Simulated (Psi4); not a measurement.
# Run report: SiH, single-point calculation

- system: SiH, multiplicity 2
- method: CASSCF/aug-cc-pVDZ-DK, ROHF, sfX2C (Psi4 1.11)

The run did not end well. The geometry comes from this level: GFN2-xTB.

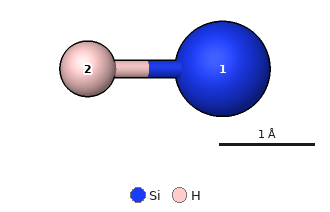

The structure as given in the input (ball-and-stick view, seen at a tilt; atoms are numbered from 1 in the order of the input). Bond lengths as drawn: H–Si 1.52 Å.

**Input (run.py)**
```python
import numpy as np
from ase.calculators.psi4 import Psi4
from ase.io import read

mol = read('hsi.xyz')
calc = Psi4(atoms=mol, method='casscf', basis='aug-cc-pVDZ-DK', memory='1600MB', num_threads=1, charge=0, multiplicity=2, label='calc', reference='rohf')
calc.psi4.set_options({'scf_type': 'pk', 'restricted_docc': [5], 'mcscf_type': 'conv', 'mcscf_algorithm': 'ts', 'mcscf_maxiter': 40, 'active': [6], 'nat_orbs': True, 'mcscf_r_convergence': 0.0001, 'mcscf_e_convergence': 1e-06, 'relativistic': 'x2c'})
mol.calc = calc

print(f'energy: {mol.get_potential_energy():.6f} eV')
```

**File hsi.xyz**
```
2
HSi
Si     0.000000     0.000000     0.000000
H      0.000000     0.000000     1.516560
```

Run on 1 thread of AMD EPYC (Zen 3), 192 GiB of memory available, shared host.

Launched with:
```bash
python run.py
```

**Output**
```
Relativistic analytic gradients are not implemented yet, re-routing to finite differences.

   => Loading Basis Set <=

    Name: AUG-CC-PVDZ-DK
    Role: ORBITAL
    Keyword: BASIS

         ---------------------------------------------------------
                                   SCF
                             ROHF Reference
                        1 Threads,   1525 MiB Core
         ---------------------------------------------------------

  ==> Geometry <==

    Molecular point group: c1
    Full point group: C_inf_v

    Geometry (in Angstrom), charge = 0, multiplicity = 2:

       Center              X                  Y                   Z               Mass
    ------------   -----------------  -----------------  -----------------  -----------------
         SI           0.000000000000     0.000000000000    -0.052732110791    27.976926534650
         H            0.000000000000     0.000000000000     1.463827889209     1.007825032230

  Running in c1 symmetry.

  Rotational constants: A = ************  B =      7.53463  C =      7.53463 [cm^-1]
  Rotational constants: A = ************  B = 225882.42627  C = 225882.42627 [MHz]
  Nuclear repulsion =    4.885056278274516

  Charge       = 0
  Multiplicity = 2
  Electrons    = 15
  Nalpha       = 8
  Nbeta        = 7

  ==> Algorithm <==

  SCF Algorithm Type is PK.
  DIIS enabled.
  MOM disabled.
  Fractional occupation disabled.
  Guess Type is SAD.
  Energy threshold   = 1.00e-08
  Density threshold  = 1.00e-08
  Integral threshold = 1.00e-12

  ==> Primary Basis <==

  Basis Set: AUG-CC-PVDZ-DK
    Blend: AUG-CC-PVDZ-DK
    Number of shells: 16
    Number of basis functions: 36
    Number of Cartesian functions: 38
    Spherical Harmonics?: true
    Max angular momentum: 2

   => Loading Basis Set <=

    Name: (AUG-CC-PVDZ-DK AUX)
    Role: DECON
    Keyword: BASIS_RELATIVISTIC

  ==> Integral Setup <==

  Using in-core PK algorithm.
   Calculation information:
      Number of atoms:                   2
      Number of AO shells:              16
      Number of primitives:             60
      Number of atomic orbitals:        38
      Number of basis functions:        36

      Integral cutoff                 1.00e-12
      Number of threads:                 1

  Performing in-core PK
  Using 444222 doubles for integral storage.
  We computed 9316 shell quartets total.
  Whereas there are 9316 unique shell quartets.

  ==> DiskJK: Disk-Based J/K Matrices <==

    J tasked:                  Yes
    K tasked:                  Yes
    wK tasked:                  No
    Memory [MiB]:             1144
    Schwarz Cutoff:          1E-12

 OEINTS: Using relativistic (X2C) overlap, kinetic, and potential integrals.
         ------------------------------------------------------------
         Spin-Free X2C Integrals at the One-Electron Level (SFX2C-1e)
         ------------------------------------------------------------

  ==> X2C Options <==

    Computational Basis: AUG-CC-PVDZ-DK
    X2C Basis: (AUG-CC-PVDZ-DK AUX)
    The X2C Hamiltonian will be computed in the X2C Basis

    Comparing only 36 out of 61 elements of H_Dirac

    The 1-norm of |H_X2C - H_Dirac| is: 37.900649685876

    WARNING: The X2C and Dirac Hamiltonians have substatially different eigenvalues!
             This is probably caused by the recontraction of the basis set.

  Minimum eigenvalue in the overlap matrix is 2.2526432463E-03.
  Reciprocal condition number of the overlap matrix is 5.3490813269E-04.
    Using symmetric orthogonalization.

  ==> Pre-Iterations <==

  SCF Guess: Superposition of Atomic Densities via on-the-fly atomic UHF (no occupation information).

   -------------------------
    Irrep   Nso     Nmo
   -------------------------
     A         36      36
   -------------------------
    Total      36      36
   -------------------------

  ==> Iterations <==

                        Total Energy        Delta E     RMS |[F,P]|

   @ROHF iter SAD:  -289.42311665692790   -2.89423e+02   0.00000e+00
   @ROHF iter   1:  -290.02336395076003   -6.00247e-01   1.18080e-03 DIIS
   @ROHF iter   2:  -290.02747714669226   -4.11320e-03   2.97441e-04 DIIS
   @ROHF iter   3:  -290.02784310171347   -3.65955e-04   7.97979e-05 DIIS
   @ROHF iter   4:  -290.02787533375852   -3.22320e-05   1.92254e-05 DIIS
   @ROHF iter   5:  -290.02787729694614   -1.96319e-06   3.81630e-06 DIIS
   @ROHF iter   6:  -290.02787736689640   -6.99503e-08   6.15339e-07 DIIS
   @ROHF iter   7:  -290.02787736883624   -1.93984e-09   1.19989e-07 DIIS
   @ROHF iter   8:  -290.02787736892066   -8.44125e-11   2.11332e-08 DIIS
   @ROHF iter   9:  -290.02787736892350   -2.84217e-12   2.50931e-09 DIIS
  Energy and wave function converged.

  ==> Post-Iterations <==

    Orbital Energies [Eh]
    ---------------------

    Doubly Occupied:

       1A    -68.976665     2A     -6.182410     3A     -4.257298
       4A     -4.254906     5A     -4.254785     6A     -0.632519
       7A     -0.377351

    Singly Occupied:

       8A     -0.110892

    Virtual:

       9A     -0.003051    10A      0.050730    11A      0.068820
      12A      0.083280    13A      0.093175    14A      0.126776
      15A      0.196215    16A      0.216406    17A      0.221880
      18A      0.222819    19A      0.222958    20A      0.360785
      21A      0.370756    22A      0.459033    23A      0.468104
      24A      0.554814    25A      0.556102    26A      0.599180
      27A      0.682137    28A      0.702873    29A      0.703555
      30A      0.709308    31A      0.720577    32A      0.947750
      33A      1.207889    34A      1.923496    35A      1.930412
      36A      2.170816

    Final Occupation by Irrep:
              A
    DOCC [     7 ]
    SOCC [     1 ]
    NA   [     8 ]
    NB   [     7 ]

  @ROHF Final Energy:  -290.02787736892350

   => Energetics <=

    Nuclear Repulsion Energy =              4.8850562782745159
    One-Electron Energy =                -411.6676028458244900
    Two-Electron Energy =                 116.7546691986264591
    Total Energy =                       -290.0278773689234981

Computation Completed

Properties will be evaluated at   0.000000,   0.000000,   0.000000 [a0]

Properties computed using the SCF density matrix

 Multipole Moments:

 ------------------------------------------------------------------------------------
     Multipole            Electronic (a.u.)      Nuclear  (a.u.)        Total (a.u.)
 ------------------------------------------------------------------------------------

 L = 1.  Multiply by 2.5417464519 to convert [e a0] to [Debye]
 Dipole X            :         -0.0000000            0.0000000           -0.0000000
 Dipole Y            :         -0.0000000            0.0000000           -0.0000000
 Dipole Z            :         -1.2643133            1.3711443            0.1068311
 Magnitude           :                                                    0.1068311

 ------------------------------------------------------------------------------------

	total time  =          1 seconds =       0.02 minutes
 MINTS: Wrapper to libmints.

   Calculation information:
      Number of threads:                 1
      Number of atoms:                   2
      Number of AO shells:              16
      Number of SO shells:              16
      Number of primitives:             60
      Number of atomic orbitals:        38
      Number of basis functions:        36

      Number of irreps:                  1
      Integral cutoff                 1.00e-12
      Number of functions per irrep: [  36 ]

 OEINTS: Overlap, kinetic, potential, dipole, and quadrupole integrals
         stored in file 35.

      Computing two-electron integrals...done
      Computed 47583 non-zero two-electron integrals.
        Stored in file 33.

   => Loading Basis Set <=

    Name: (AUG-CC-PVDZ-DK AUX)
    Role: DECON
    Keyword: BASIS_RELATIVISTIC

 MINTS: Wrapper to libmints.

   Calculation information:
      Number of threads:                 1
      Number of atoms:                   2
      Number of AO shells:              16
      Number of SO shells:              16
      Number of primitives:             60
      Number of atomic orbitals:        38
      Number of basis functions:        36

      Number of irreps:                  1
      Integral cutoff                 1.00e-12
      Number of functions per irrep: [  36 ]

 OEINTS: Overlap, kinetic, potential, dipole, and quadrupole integrals
         stored in file 35.

      Computing two-electron integrals...done
      Computed 47583 non-zero two-electron integrals.
        Stored in file 33.

         ---------------------------------------------------------
                Multi-Configurational Self-Consistent Field
                            (a 'D E T C I' module)

         ---------------------------------------------------------

Warning: iopen=0,opentype!=closed. Making iopen=1

   ==> Parameters <==

    EX LEVEL       =        5      H0 BLOCKSIZE  =     1000
    VAL EX LEVEL   =        0      H0 GUESS SIZE =     1000
    H0COUPLINGSIZE =        0      H0 COUPLING   =       NO
    MAXITER        =       12      NUM PRINT     =       20
    NUM ROOTS      =        1      ICORE         =        1
    PRINT LVL      =        1      FCI           =      YES
    R CONV         = 1.00e-07      MIXED         =      YES
    E CONV         = 1.00e-06      MIXED4        =      YES
    R4S            =       NO      REPL OTF      =       NO
    DIAG METHOD    =      SEM      FOLLOW ROOT   =        0
    PRECONDITIONER = DAVIDSON      UPDATE        = DAVIDSON
    S              =   0.5000      Ms0           =       NO
    GUESS VECTOR   =  H0BLOCK      OPENTYPE      = HIGHSPIN
    COLLAPSE SIZE  =        1      HD AVG        = EVANGELISTI
    MAX NUM VECS   =       13      REF SYM       =     AUTO
    IOPEN        =      YES

    EX ALLOW       =  1  1  1  1  1
    STATE AVERAGE  =  0(1.00)

   ==> CI Orbital and Space information <==

   ------------------------------------
               Space    Total     A
   ------------------------------------
                 Nso       36    36
                 Nmo       36    36
               Ndocc        7     7
               Nsocc        1     1
   ------------------------------------
               MCSCF Spaces
   ------------------------------------
         Frozen DOCC        0     0
     Restricted DOCC        5     5
              Active        6     6
     Restricted UOCC       25    25
         Frozen UOCC        0     0
   ------------------------------------

   ==> Setting up CI strings <==

    There are 20 alpha and 15 beta strings
    The CI space requires 300 (3.00E+02) determinants and 1 blocks

   ==> Setting up MCSCF integrals <==

  Using in-core PK algorithm.
   Calculation information:
      Number of atoms:                   2
      Number of AO shells:              16
      Number of primitives:             60
      Number of atomic orbitals:        38
      Number of basis functions:        36

      Integral cutoff                 1.00e-12
      Number of threads:                 1

  Performing in-core PK
  Using 444222 doubles for integral storage.
  We computed 9316 shell quartets total.
  Whereas there are 9316 unique shell quartets.

  ==> DiskJK: Disk-Based J/K Matrices <==

    J tasked:                  Yes
    K tasked:                  Yes
    wK tasked:                  No
    Memory [MiB]:             1220
    Schwarz Cutoff:          1E-12

   ==> Starting MCSCF iterations <==

        Iter         Total Energy       Delta E   Orb RMS    CI RMS  NCI NORB
   @MCSCF  1:   -290.031658661070   -3.7813e-03  1.20e-03  1.93e-13    1    1  Initial CI
      Warning! Maxstep = 2.25, scaling to 0.50
   @MCSCF  2:   -290.044898422576   -1.3240e-02  2.00e-03  7.61e-07    8    1  TS
   @MCSCF  3:   -290.057811111819   -1.2913e-02  1.73e-03  8.96e-07    8    1  TS
   @MCSCF  4:   -290.060207900420   -2.3968e-03  9.57e-04  1.32e-06    7    1  TS, DIIS
   @MCSCF  5:   -290.062704987932   -2.4971e-03  9.52e-04  2.45e-07    8    1  TS, DIIS
   @MCSCF  6:   -290.062430663222    2.7432e-04  9.69e-04  3.37e-07    6    1  TS, DIIS
   @MCSCF  7:   -290.063961094999   -1.5304e-03  9.29e-04  6.19e-07    7    1  TS, DIIS
   @MCSCF  8:   -290.064157879244   -1.9678e-04  9.13e-04  3.49e-07    7    1  TS, DIIS
   @MCSCF  9:   -290.065375080985   -1.2172e-03  8.01e-04  3.16e-07    9    1  TS, DIIS
   @MCSCF 10:   -290.065535758807   -1.6068e-04  8.46e-04  5.28e-07    8    1  TS, DIIS
   @MCSCF 11:   -290.065417071365    1.1869e-04  8.32e-04  2.52e-07    8    1  TS, DIIS
   @MCSCF 12:   -290.065503250251   -8.6179e-05  8.51e-04  2.38e-07    8    1  TS, DIIS
   @MCSCF 13:   -290.064683295427    8.1995e-04  1.46e-03  2.87e-07   10    1  TS, DIIS
   @MCSCF 14:   -290.064713795799   -3.0500e-05  1.20e-03  5.35e-07    8    1  TS, DIIS
   @MCSCF 15:   -290.064770114708   -5.6319e-05  1.11e-03  9.98e-07    8    1  TS, DIIS
   @MCSCF 16:   -290.064871315953   -1.0120e-04  8.47e-04  7.44e-07    9    1  TS, DIIS
   @MCSCF 17:   -290.064686566365    1.8475e-04  8.41e-04  7.30e-07    8    1  TS, DIIS
   @MCSCF 18:   -290.064351636320    3.3493e-04  1.01e-03  4.54e-07    9    1  TS, DIIS
   @MCSCF 19:   -290.064901119017   -5.4948e-04  7.12e-04  8.38e-07    9    1  TS, DIIS
   @MCSCF 20:   -290.065436234869   -5.3512e-04  7.25e-04  2.45e-07   11    1  TS, DIIS
   @MCSCF 21:   -290.065344470386    9.1764e-05  7.15e-04  4.75e-07    9    1  TS, DIIS
   @MCSCF 22:   -290.065376584557   -3.2114e-05  6.87e-04  3.67e-07    9    1  TS, DIIS
   @MCSCF 23:   -290.065598412408   -2.2183e-04  6.26e-04  2.27e-07   10    1  TS, DIIS
   @MCSCF 24:   -290.065161916918    4.3650e-04  6.14e-04  4.28e-07   10    1  TS, DIIS
   @MCSCF 25:   -290.064810100506    3.5182e-04  7.53e-04  3.47e-07   10    1  TS, DIIS
   @MCSCF 26:   -290.064467677926    3.4242e-04  9.38e-04  2.28e-07   10    1  TS, DIIS
   @MCSCF 27:   -290.065048763779   -5.8109e-04  7.31e-04  5.12e-07   10    1  TS, DIIS
   @MCSCF 28:   -290.065050633443   -1.8697e-06  7.39e-04  5.65e-07    7    1  TS, DIIS
   @MCSCF 29:   -290.065379041088   -3.2841e-04  7.31e-04  5.42e-07   10    1  TS, DIIS
   @MCSCF 30:   -290.065157108886    2.2193e-04  7.25e-04  3.36e-07   10    1  TS, DIIS
   @MCSCF 31:   -290.064805550006    3.5156e-04  8.31e-04  3.70e-07   10    1  TS, DIIS
   @MCSCF 32:   -290.065230673192   -4.2512e-04  6.78e-04  7.93e-07    9    1  TS, DIIS
   @MCSCF 33:   -290.065112871757    1.1780e-04  7.32e-04  3.85e-07    9    1  TS, DIIS
   @MCSCF 34:   -290.065374428458   -2.6156e-04  7.48e-04  3.10e-07   10    1  TS, DIIS
   @MCSCF 35:   -290.065800443127   -4.2601e-04  7.75e-04  4.32e-07   10    1  TS, DIIS
   @MCSCF 36:   -290.065635080497    1.6536e-04  8.30e-04  2.04e-07   10    1  TS, DIIS
   @MCSCF 37:   -290.065813593936   -1.7851e-04  8.84e-04  3.08e-07   10    1  TS, DIIS
   @MCSCF 38:   -290.065902391364   -8.8797e-05  8.58e-04  3.05e-07    9    1  TS, DIIS
   @MCSCF 39:   -290.065620330765    2.8206e-04  8.63e-04  4.15e-07   10    1  TS, DIIS
   @MCSCF 40:   -290.065729659172   -1.0933e-04  6.13e-04  8.03e-07    9    1  TS, DIIS
   @MCSCF Final Energy: -290.065729659171609
```

**Standard output**
```
Traceback (most recent call last):
  [frames left out]
psi4.driver.p4util.exceptions.PsiException: MCSCF: Iterations did not converge!
```

**What the run reported**

| quantity | value |
| --- | --- |
| outcome | not converged |
| wall time | 10 s |
| peak memory | 0.33 GiB |

**What went wrong**

The run did not converge: “psi4.driver.p4util.exceptions.PsiException: MCSCF: Iterations did not converge” Its last values are not results. The record of the run, not the program, notes: active space taken by orbital order; may be a local solution.
